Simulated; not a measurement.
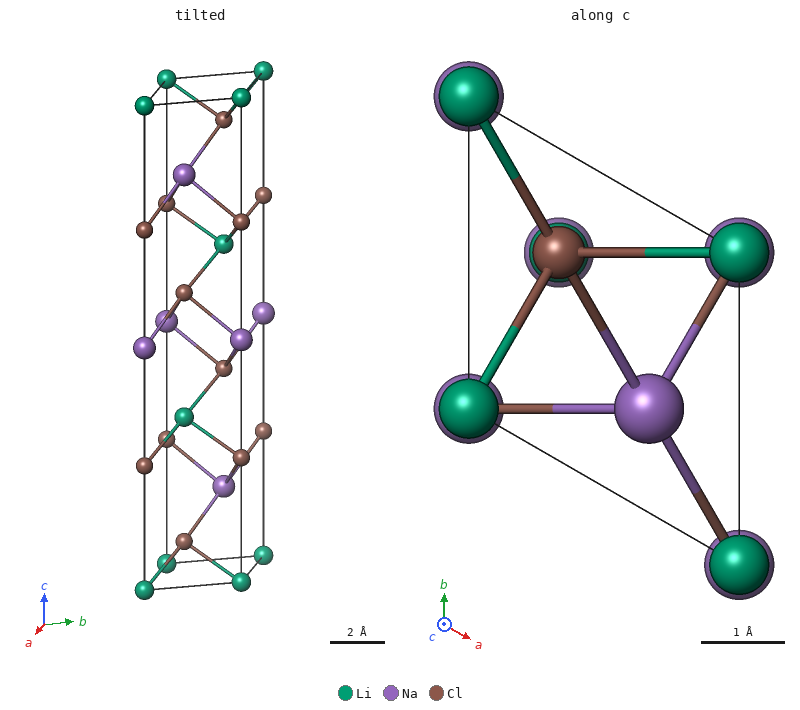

The image is a ball-and-stick drawing of a crystal, viewed slightly off an axis and along the c axis. Atoms at the boundary of the conventional unit cell (the box) are drawn once for each face, edge or corner they touch.

NaLiCl₂, α-NaFeO₂ type, space group R-3m (No. 166), a = 3.783 Å, b = 3.783 Å, c = 18.743 Å, α = 90.00°, β = 90.00°, γ = 120.00°. The cell started as a structure type filled with these elements by a generator (whether the compound takes this form wasn't checked). Earlier steps of the study may have refined or changed the cell and positions. It went into a calculation with the program.

This one geometry was computed with an electronic-structure code (DFT, plane waves, PAW) at four levels of theory: HSE06, PBE, PBE0 and r2SCAN. It was relaxed beforehand with r2SCAN.

How does the band gap change with the level of theory?

PBE: a gap of 5.60 eV, direct; r2SCAN: a gap of 6.43 eV, direct; HSE06: a gap of 6.98 eV, direct; PBE0: a gap of 7.70 eV, direct.

Collect the results in a table.

| level | cutoff (eV) | k-mesh of the run's cell | gap (eV) | pressure (GPa) |
| --- | --- | --- | --- | --- |
| HSE06 | 420 | 6×6×6 | 6.98 | 0.4 |
| PBE | 420 | 8×8×8 | 5.60 | 1.0 |
| PBE0 | 420 | 6×6×6 | 7.70 | 0.3 |
| r2SCAN | 500 | 8×8×8 | 6.43 | 0.0 |

Gaps are taken on the k-mesh, the band path or extra points of each run.

Wall-clock times with 4 atoms in the input: PBE band structure, 4.7 s; r2SCAN single point, 9.4 s; PBE0 single point, 3.5 min; HSE06 single point, 4.3 min. They ran on 2 threads (processor not recorded). The times give a sense of scale, and aren't a controlled comparison. The program was a development build.
